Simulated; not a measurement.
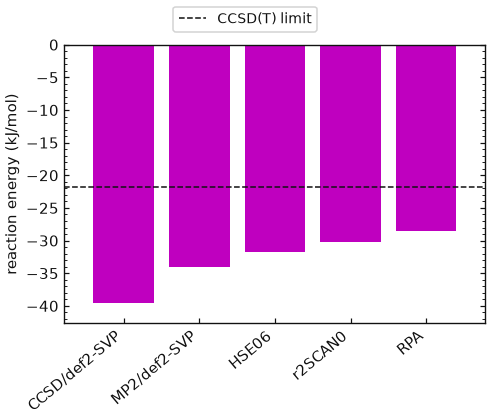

Electronic reaction energy of C₃H₉P (CP(C)C) + B₂SiH₄ (B1B[SiH2]1) → CH₆B₂Si (CB1B[SiH2]1) + C₂H₇P (CPC) (SMILES in brackets) at several levels (functionals in def2-TZVPP unless a basis is named), isolated molecules at PBE0-D4 triple-zeta geometries, minima by their frequencies, no zero-point or thermal terms. The line is frozen-core CCSD(T) at the basis limit (MP2 extrapolated from triple and quadruple zeta, plus CCSD(T) less MP2 in a smaller set). RPA holds a correlation term that converges slowly with the basis, so part of the distance to the limit is basis error. The distance of CCSD/def2-SVP and MP2/def2-SVP to the limit includes basis error. The limit lies 4.9 kJ/mol from CCSD(T)/def2-TZVPP, so the line itself is uncertain by a part of that.

> Which level comes closest to the line (CCSD(T) limit), and which misses most?

Closest RPA (−28.5 kJ/mol), against −21.9 kJ/mol; farthest CCSD/def2-SVP (−39.5 kJ/mol).

> Give the values.

| level | kJ/mol | less CCSD(T) limit |
| --- | --- | --- |
| CCSD/def2-SVP | −39.5 | −17.7 |
| MP2/def2-SVP | −34.1 | −12.2 |
| HSE06 | −31.8 | −9.9 |
| r2SCAN0 | −30.3 | −8.4 |
| RPA | −28.5 | −6.6 |
| CCSD(T) limit | −21.9 | 0.0 |
